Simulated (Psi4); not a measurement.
# Si3H7 (SMILES [SiH3][SiH][SiH3]), step by step

Aim: a series of 9 runs (U-wB97X-D/def2-SVP) of H7Si3. 

The results are computed with Psi4 1.11.

**1. The molecule**

Si3H7 has 10 atoms, charge 0, and is taken as a doublet. SMILES: `[SiH3][SiH][SiH3]`. Geometry: relaxed at PBE0-D4/def2-TZVP.

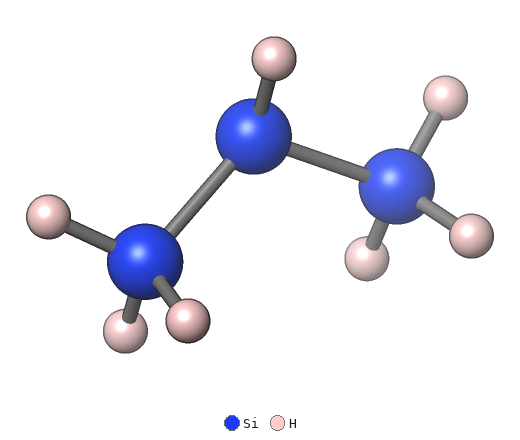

The structure, seen from a chosen angle (silicon blue, hydrogen pink).

**2. The energy at U-wB97X-D/def2-SVP (density fitting) (run 1)**

Contents of calc.py:

```python
import psi4

psi4.set_memory('1600 MB')
psi4.set_num_threads(1)
psi4.core.set_output_file('run.log', False)

mol = psi4.geometry("""
0 2
Si    -1.326900     0.854900    -1.209200
Si     0.719400    -0.131600    -0.719600
Si     1.000400    -1.003300     1.416100
H     -2.411900    -0.065200    -0.777100
H     -1.443700     1.089800    -2.673000
H     -1.505500     2.157900    -0.508900
H      1.885800     0.672200    -1.184600
H     -0.178100    -1.849500     1.741300
H      1.115000     0.064100     2.449300
H      2.228500    -1.840300     1.468800
symmetry c1
""")

psi4.set_options(dict(basis='def2-SVP', reference='uks'))

result = psi4.energy("wb97x-d")
print('E =', round(result, 9))
```

Launch:

```sh
$ python calc.py
```

run.log:

```text
[...]
  Running in c1 symmetry.
[...]
  Nuclear repulsion =  181.672879634674331
[...]
  Multiplicity = 2
[...]
  Nalpha       = 25
  Nbeta        = 24
[...]
    Number of basis functions: 89
[...]
   @DF-UKS iter   1:  -872.31636426765886   -7.11162e-01   1.88926e-03 ADIIS/DIIS
[...]
   @DF-UKS iter   8:  -872.34423059223025   -2.76314e-08   3.21037e-07 DIIS
[...]
   @S^2 Observed:                7.533693855E-01
[...]
    Orbital Energies [Eh]
    ---------------------
    Alpha Occupied:
       1A    -66.263583     2A    -66.263551     3A    -66.262120
       4A     -5.401250     5A     -5.401060     6A     -5.401034
       7A     -3.752713     8A     -3.748789     9A     -3.748727
      10A     -3.748187    11A     -3.748177    12A     -3.748101
      13A     -3.748092    14A     -3.746913    15A     -3.746904
      16A     -0.678806    17A     -0.636702    18A     -0.569103
      19A     -0.451833    20A     -0.444649    21A     -0.438032
      22A     -0.435519    23A     -0.404558    24A     -0.370894
      25A     -0.286924
    Alpha Virtual:
[...]
  @DF-UKS Final Energy:  -872.34423059223025
   => Energetics <=
    Nuclear Repulsion Energy =            181.6728796346743309
    One-Electron Energy =               -1569.2397988292793798
    Two-Electron Energy =                 562.2644688974480687
    DFT Exchange-Correlation Energy =     -47.0380514681615125
    Empirical Dispersion Energy =          -0.0037288269117420
    VV10 Nonlocal Energy =                  0.0000000000000000
    Total Energy =                       -872.3442305922302467
[...]
 Multipole Moments:
 ------------------------------------------------------------------------------------
     Multipole            Electronic (a.u.)      Nuclear  (a.u.)        Total (a.u.)
 ------------------------------------------------------------------------------------
 L = 1.  Multiply by 2.5417464519 to convert [e a0] to [Debye]
 Dipole X            :          1.0679336           -1.0599089            0.0080248
 Dipole Y            :         -0.7317428            0.7623855            0.0306428
 Dipole Z            :         -1.4649351            1.4793505            0.0144154
 Magnitude           :                                                    0.0348020
[...]
```

Standard output:

```text
E = -872.344230592
```

It took 14 s on 1 thread of AMD EPYC 7R43 (Zen 3), shared host; peak memory 0.71 GiB.

**3. The distorted shape: a single-point energy at U-wB97X-D/def2-SVP (density fitting) (run 2)**

Contents of input.in:

```
memory 1600 mb

molecule mol {
  0 2
  Si    -1.284747     0.724134    -0.888819
  Si     0.761553    -0.262366    -0.399219
  Si     1.000400    -1.003300     1.416100
  H     -2.369747    -0.195966    -0.456719
  H     -1.401547     0.959034    -2.352619
  H     -1.463347     2.027134    -0.188519
  H      1.927953     0.541434    -0.864219
  H     -0.178100    -1.849500     1.741300
  H      1.115000     0.064100     2.449300
  H      2.228500    -1.840300     1.468800
  symmetry c1
}

set globals {
  reference uks
}

set reference uhf
set stability_analysis follow
set max_attempts 5
energy('scf/def2-SVP')
set reference uks
set stability_analysis none
set guess read
set guess_mix false

energy_value, wavefunction = energy('wb97x-d/def2-SVP', return_wfn=True)
```

Launch:

```sh
$ psi4 -n 1 input.in input.out
```

input.out:

```text
[...]
  Running in c1 symmetry.
[...]
  Nuclear repulsion =  193.367210302189534
[...]
  Multiplicity = 2
[...]
  Nalpha       = 25
  Nbeta        = 24
[...]
    Number of basis functions: 89
[...]
   @DF-UHF iter   1:  -870.43671434841087   -3.81862e-01   2.23254e-03 ADIIS/DIIS
[...]
   @DF-UKS iter   7:  -872.30365002516271   -4.30076e-08   4.45340e-07 DIIS
[...]
   @S^2 Observed:                7.535606306E-01
[...]
    Orbital Energies [Eh]
    ---------------------
    Alpha Occupied:
       1A    -66.263635     2A    -66.245536     3A    -66.244636
       4A     -5.401145     5A     -5.393238     6A     -5.390165
       7A     -3.748777     8A     -3.748298     9A     -3.748205
      10A     -3.744154    11A     -3.740290    12A     -3.738209
      13A     -3.736700    14A     -3.736567    15A     -3.736481
      16A     -0.706246    17A     -0.639529    18A     -0.563028
      19A     -0.462511    20A     -0.452467    21A     -0.439159
      22A     -0.435512    23A     -0.406453    24A     -0.376648
      25A     -0.289485
    Alpha Virtual:
[...]
  @DF-UKS Final Energy:  -872.30365002516271
   => Energetics <=
    Nuclear Repulsion Energy =            193.3672103021895339
    One-Electron Energy =               -1592.6285680792211679
    Two-Electron Energy =                 574.0717254901803699
    DFT Exchange-Correlation Energy =     -47.1102933419954084
    Empirical Dispersion Energy =          -0.0037243963159663
    VV10 Nonlocal Energy =                  0.0000000000000000
    Total Energy =                       -872.3036500251627103
[...]
 Multipole Moments:
 ------------------------------------------------------------------------------------
     Multipole            Electronic (a.u.)      Nuclear  (a.u.)        Total (a.u.)
 ------------------------------------------------------------------------------------
 L = 1.  Multiply by 2.5417464519 to convert [e a0] to [Debye]
 Dipole X            :          1.0916946           -1.0841906            0.0075040
 Dipole Y            :         -0.7985018            0.8377117            0.0392099
 Dipole Z            :         -1.3279229            1.2947991           -0.0331238
 Magnitude           :                                                    0.0518740
[...]
```

Run time: 15 s. Hardware: 1 thread of AMD EPYC 7R43 (Zen 3), shared host; peak memory 0.73 GiB.

Runs 3 to 8 aren't shown in full; the table further down has their settings and results.

**4. The distorted shape: the energy at U-wB97X-D/def2-SVP (density fitting) (run 9)**

Contents of input.inp:

```
memory 1600 mb

molecule {
  0 2
  Si
  Si 1 r2
  Si 2 r3 1 a3
  H 1 r4 2 a4 3 d4
  H 1 r5 4 a5 2 d5
  H 1 r6 4 a6 5 d6
  H 2 r7 1 a7 4 d7
  H 3 r8 2 a8 7 d8
  H 3 r9 8 a9 2 d9
  H 3 r10 8 a10 9 d10

  r2 = 2.32384
  r3 = 6.9714
  a3 = 117.34552
  r4 = 1.486782
  a4 = 108.5822
  d4 = -48.54616
  r5 = 1.487122
  a5 = 109.0568
  d5 = 119.97656
  r6 = 1.490009
  a6 = 108.48852
  d6 = 117.83948
  r7 = 1.490909
  a7 = 113.22388
  d7 = 176.63023
  r8 = 1.486833
  a8 = 108.58194
  d8 = -176.56295
  r9 = 1.489959
  a9 = 108.4826
  d9 = 122.18915
  r10 = 1.487137
  a10 = 109.05583
  d10 = 117.83807
  units angstrom
  symmetry c1
}

set {
  reference uks
}

set reference uhf
set stability_analysis follow
set max_attempts 5
energy("scf/def2-SVP")
set reference uks
set stability_analysis none
set guess read
set guess_mix false

energy("wb97x-d/def2-SVP")
print_variables()
```

Launch:

```sh
$ psi4 input.inp input.out -n 1
```

input.out:

```text
[...]
  Running in c1 symmetry.
[...]
  Nuclear repulsion =  127.540745934834746
[...]
  Multiplicity = 2
[...]
  Nalpha       = 25
  Nbeta        = 24
[...]
    Number of basis functions: 89
[...]
   @DF-UHF iter   1:  -870.40593134788230   -1.18580e+00   1.92749e-03 DIIS/ADIIS
[...]
   @DF-UKS iter   9:  -872.23153445800108   -4.42029e-08   4.48599e-07 DIIS
[...]
   @S^2 Observed:                1.090874904E+00
[...]
    Orbital Energies [Eh]
    ---------------------
    Alpha Occupied:
       1A    -66.274766     2A    -66.266669     3A    -66.257893
       4A     -5.411176     5A     -5.404322     6A     -5.397091
       7A     -3.763778     8A     -3.755808     9A     -3.755549
      10A     -3.753579    11A     -3.750176    12A     -3.750135
      13A     -3.744631    14A     -3.744360    15A     -3.743808
      16A     -0.658729    17A     -0.634765    18A     -0.566639
      19A     -0.442964    20A     -0.439469    21A     -0.437487
      22A     -0.436363    23A     -0.400571    24A     -0.304129
      25A     -0.292497
    Alpha Virtual:
[...]
  @DF-UKS Final Energy:  -872.23153445800108
   => Energetics <=
    Nuclear Repulsion Energy =            127.5407459348347174
    One-Electron Energy =               -1460.9179445288941679
    Two-Electron Energy =                 508.1189220326086229
    DFT Exchange-Correlation Energy =     -46.9712210373483146
    Empirical Dispersion Energy =          -0.0020368592020674
    VV10 Nonlocal Energy =                  0.0000000000000000
    Total Energy =                       -872.2315344580010787
[...]
 Multipole Moments:
 ------------------------------------------------------------------------------------
     Multipole            Electronic (a.u.)      Nuclear  (a.u.)        Total (a.u.)
 ------------------------------------------------------------------------------------
 L = 1.  Multiply by 2.5417464519 to convert [e a0] to [Debye]
 Dipole X            :          0.5825931           -0.7661410           -0.1835479
 Dipole Y            :          4.1734530           -3.9312705            0.2421826
 Dipole Z            :         -0.4665161            0.2844968           -0.1820193
 Magnitude           :                                                    0.3542221
[...]
```

Run time: 17 s. Hardware: 1 thread of AMD EPYC 7R43 (Zen 3), shared host; peak memory 0.59 GiB.

**5. All runs side by side**

| run | start | level shift | partner | energy (Eh) | dipole moment (D) | HOMO energy (eV) | LUMO energy (eV) | wall time |
| --- | --- | --- | --- | --- | --- | --- | --- | --- |
| 1 | – | – | base | -872.344231 | 0.09 | -7.81 | -1.49 | 14 s |
| 2 | stable UHF solution | – | Si2–Si3 1.98 Å | -872.303650 | 0.13 | -7.88 | -1.62 | 15 s |
| 3 | stable UHF solution | – | Si2–Si3 2.67 Å | -872.328217 | 0.17 | -7.73 | -1.41 | 15 s |
| 4 | stable UHF solution | – | Si2–Si3 3.02 Å | -872.298568 | 0.21 | -7.65 | -1.41 | 17 s |
| 5 | stable UHF solution | – | Si2–Si3 3.49 Å | not converged | – | – | – | 1.8 min |
| 6 | stable UHF solution | 0.3 | Si2–Si3 3.49 Å | -872.260981 | 0.31 | -7.55 | – | 27 s |
| 7 | stable UHF solution | – | Si2–Si3 4.18 Å | -872.239569 | 0.93 | -7.76 | -1.57 | 16 s |
| 8 | stable UHF solution | – | Si2–Si3 5.11 Å | -872.231890 | 0.98 | -7.84 | -1.79 | 18 s |
| 9 | stable UHF solution | – | Si2–Si3 6.97 Å | -872.231534 | 0.90 | -7.96 | -1.48 | 17 s |

**6. What came out**

| quantity | value |
| --- | --- |
| distorted shape, run 9: total energy | -872.23153 Eh |
| distorted shape, run 9: dipole moment | 0.90 D |
| distorted shape, run 9: HOMO energy (highest over α and β) | -7.96 eV |
| distorted shape, run 9: LUMO energy (lowest over α and β) | -1.48 eV |
| distorted shape, run 9: dispersion energy | -5.35 kJ/mol |
| distorted shape, run 9: ⟨S²⟩ | 1.091 |
| energy change with the Si2–Si3 bond stretched from 2.324 to 2.672 Å | 0.436 eV |
| energy change with the Si2–Si3 bond stretched from 2.324 to 3.021 Å | 1.243 eV |
| energy change with the Si2–Si3 bond stretched from 2.324 to 5.112 Å | 3.057 eV |
| energy change with the Si2–Si3 bond shortened from 2.324 to 1.975 Å | 1.104 eV |
| energy change with the Si2–Si3 bond stretched from 2.324 to 4.183 Å | 2.848 eV |
| energy change with the Si2–Si3 bond stretched from 2.324 to 6.971 Å | 3.067 eV |
| energy change with the Si2–Si3 bond stretched from 2.324 to 3.486 Å | 2.265 eV |

**Reading.** With the Si2–Si3 bond stretched from 2.324 to 2.672 Å the energy rises by 0.44 eV (10.0 kcal/mol). The first shape isn't relaxed at this level, so the change isn't measured from a minimum. With the Si2–Si3 bond stretched from 2.324 to 3.021 Å the energy rises by 1.24 eV (29 kcal/mol). With the Si2–Si3 bond stretched from 2.324 to 5.112 Å the energy rises by 3.06 eV (295 kJ/mol). With the Si2–Si3 bond shortened from 2.324 to 1.975 Å the energy rises by 1.10 eV (107 kJ/mol). With the Si2–Si3 bond stretched from 2.324 to 4.183 Å the energy rises by 2.85 eV (66 kcal/mol). With the Si2–Si3 bond stretched from 2.324 to 6.971 Å the energy rises by 3.07 eV (296 kJ/mol). The lowest energy is that of run 1; the highest lies 3.067 eV above it. Spin contamination of the reference: run 7 ⟨S²⟩ = 1.12, run 9 ⟨S²⟩ = 1.09, run 8 ⟨S²⟩ = 1.06, run 6 ⟨S²⟩ = 0.86. All runs together took 4 min, the longest 1.8 min. 1 of the 9 runs did not end normally.
